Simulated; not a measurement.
## CN: geometry relaxation

- system: CN, multiplicity 2
- method: wB97X-V/def2-SVP, UKS

Figures and captions count atoms from 1; the log counts them from 0 in places.

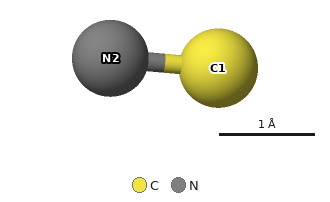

Fig. 1: The input geometry (ball-and-stick view, seen at an oblique angle; atoms are numbered from 1 in the order of the input). Bond lengths as drawn: C–N 1.15 Å.

**Input file**
```yaml
crystal:
  periodic: [false, false, false]
  atoms:
    - {symbol: C, position_ang: [0.405700, 0.989300, -1.574400]}
    - {symbol: N, position_ang: [0.241700, 1.298400, -2.674300]}
basis:
  gaussian:
    orbitals: def2-SVP
total_charge: 0
magnetization:
  spin_polarized: true
  initial_magnetization: 1
relax: {}
hamiltonian:
  xc: {name: wB97X-V}
```

Hardware: 1 thread of Arm Neoverse V1, 24 GiB of memory available, shared host.

Run as:
```bash
dft run input.yaml --threads 1 --pin off --max-ram 3480MiB --events-out events.jsonl --progress --plain --runs-dir runs
```

**The program's output**
```
The last accepted step is kept in runs//last_step.txt (removed where the run ends without a failure and the disk answers)
Functional definition: wB97X-V
  name "wB97X-V"
  parameter omega = 0.3/bohr
  parameter cx = 0.167
  parameter cx1 = 0.603
  parameter cx2 = 1.194
  parameter css0 = 0.556
  parameter css1 = -0.257
  parameter cos0 = 1.219
  parameter cos1 = -1.850
  parameter b = 6.0
  parameter c = 0.01
  exchange = spin_sum(e_x_unif_sr(omega)*poly(b97_u_x, 1 - cx, cx1, cx2)) + cx*exact_x_sr(omega) + exact_x_lr(omega)
  correlation = spin_sum(e_c_pw_same_spin*poly(b97_u_same, css0, css1))
      + integral(e_c_pw_opposite_spin*poly(b97_u_opposite, cos0, cos1)) + vv10(b, c)
323 factors; integrals over basis functions are off by at most 2.0e-4 eV
76 factors; integrals over basis functions are off by at most 4.3e-6 eV
mean field evaluation 1: about -2517.9930 eV, gradient 2.0e1 eV
mean field evaluation 2: about -2514.4180 eV, gradient 3.6e1 eV
mean field evaluation 4: about -2519.8014 eV, gradient 7.7e-1 eV
mean field evaluation 8: about -2519.8472 eV, gradient 1.3e-1 eV
mean field evaluation 16: about -2519.8475 eV, gradient 2.0e-5 eV
mean field -2519.84754675 eV, -92.6026893290 hartree, gradient 2.0e-5 eV, S^2 0.760209; 1 other end points of the search recorded, 0 dependent functions left out
the calculation of the forces begins
reference -2519.84754624 eV, -92.6026893104 hartree; 7, 6 occupied and 21, 22 virtual orbitals, 323 factors
relax step   1: F+E_penalty+E_count = -2519.84754675 eV  Δ(F+E_penalty+E_count) = +0.000e0 eV  max|allowed force component| = 1.583e0 eV/Å  Δτ_max = 0.0000 Å  (44 SCF iters, accepted)
these checks for a lower state are left out or cut short: starts, cluster_reference, orbital_swaps, neighbouring_geometries, increment
323 factors; integrals over basis functions are off by at most 2.3e-4 eV
76 factors; integrals over basis functions are off by at most 4.3e-6 eV
mean field -2519.85856695 eV, -92.6030943140 hartree, gradient 1.8e-5 eV, S^2 0.760577; 0 other end points of the search recorded, 0 dependent functions left out
the calculation of the forces begins
reference -2519.85856644 eV, -92.6030942951 hartree; 7, 6 occupied and 21, 22 virtual orbitals, 323 factors
relax step   2: F+E_penalty+E_count = -2519.85856695 eV  Δ(F+E_penalty+E_count) = -1.102e-2 eV  max|allowed force component| = 9.208e-2 eV/Å  Δτ_max = 0.0072 Å  (34 SCF iters, accepted)
these checks for a lower state are left out or cut short: starts, cluster_reference, orbital_swaps, neighbouring_geometries, increment
323 factors; integrals over basis functions are off by at most 2.3e-4 eV
76 factors; integrals over basis functions are off by at most 4.3e-6 eV
mean field evaluation 32: about -2519.8586 eV, gradient 3.2e-5 eV
mean field -2519.85860677 eV, -92.6030957772 hartree, gradient 3.2e-5 eV, S^2 0.760556; 0 other end points of the search recorded, 0 dependent functions left out
the calculation of the forces begins
reference -2519.85860626 eV, -92.6030957584 hartree; 7, 6 occupied and 21, 22 virtual orbitals, 323 factors
relax step   3: F+E_penalty+E_count = -2519.85860677 eV  Δ(F+E_penalty+E_count) = -3.982e-5 eV  max|allowed force component| = 2.539e-3 eV/Å  Δτ_max = 0.0004 Å  (26 SCF iters, accepted)
```

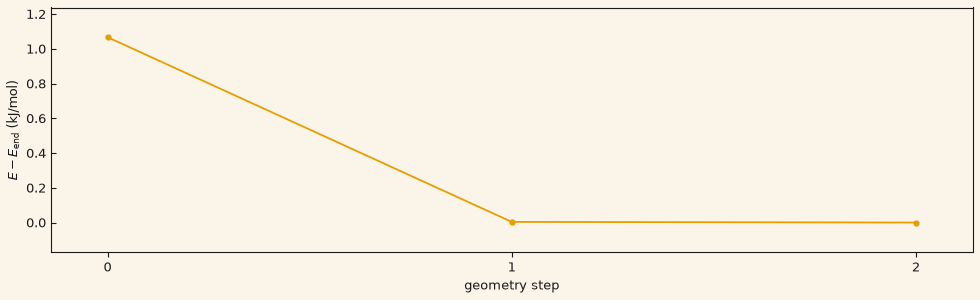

Fig. 2: Progress of the relaxation, step by step (the first geometry is step 0 here and step 1 in the log). The largest moves after the best rigid fit, 0.007 Å, are those of C1 and N2. By element the largest moves are C 0.007 Å, N 0.007 Å. Distances before and after: C1–N2 1.154 → 1.168 Å. Over 2 geometry steps the energy falls by 1.07 kJ/mol. Largest force component: 1.6 eV/Å at the start, 0.0025 eV/Å at the end. (Atoms are counted from 1 in the order of the input.)

```
323 factors; integrals over basis functions are off by at most 2.3e-4 eV
76 factors; integrals over basis functions are off by at most 4.3e-6 eV
mean field -2519.85860677 eV, -92.6030957772 hartree, gradient 3.2e-5 eV, S^2 0.760556; 2 other end points of the search recorded, 0 dependent functions left out
the calculation of the forces begins
reference -2519.85860626 eV, -92.6030957584 hartree; 7, 6 occupied and 21, 22 virtual orbitals, 323 factors
Total energy: -2519.85860626 eV, -92.6030957584 hartree
Atom 0 at     0.406662     0.987488    -1.567951 Å, force    -0.000379     0.000714    -0.002539 eV/Å
Atom 1 at     0.240738     1.300212    -2.680749 Å, force     0.000379    -0.000714     0.002539 eV/Å
Dipole moment:     0.043101    -0.081234     0.289062 e Å
```

**Trajectory as extended XYZ (Å, eV, eV/Å), 3 frames, from step=1 to step=3**
```
2
Properties=species:S:1:pos:R:3:forces:R:3 step=1 energy=-2519.84755
C     0.4057    0.9893   -1.5744    0.2361  -0.4449   1.5832
N     0.2417    1.2984   -2.6743   -0.2361   0.4449  -1.5832
2
Properties=species:S:1:pos:R:3:forces:R:3 step=2 energy=-2519.85857
C     0.4067    0.9874   -1.5676   -0.0137   0.0259  -0.0921
N     0.2407    1.3003   -2.6811    0.0137  -0.0259   0.0921
2
Properties=species:S:1:pos:R:3:forces:R:3 step=3 energy=-2519.85861
C     0.4067    0.9875   -1.5680   -0.0004   0.0007  -0.0025
N     0.2407    1.3002   -2.6807    0.0004  -0.0007   0.0025
```

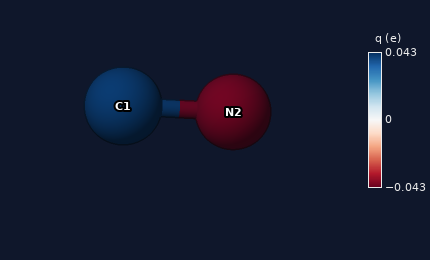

Fig. 3: Mulliken charges, as the colour of each atom (ball-and-stick view, seen at a tilt; atoms are numbered from 1 in the order of the input). By element: C +0.04 and N −0.04 e.

**Summary**

| quantity | value |
| --- | --- |
| outcome | converged |
| total energy | −92.603096 hartree |
| basis functions | 28 |
| largest force | 0.003 eV/Å |
| ⟨S²⟩ | 0.761 |
| SCF solution under orbital rotations | stable |
| dipole moment | 1.46 D |
| wall time | 6.3 s |
| peak memory | 0.11 GiB |
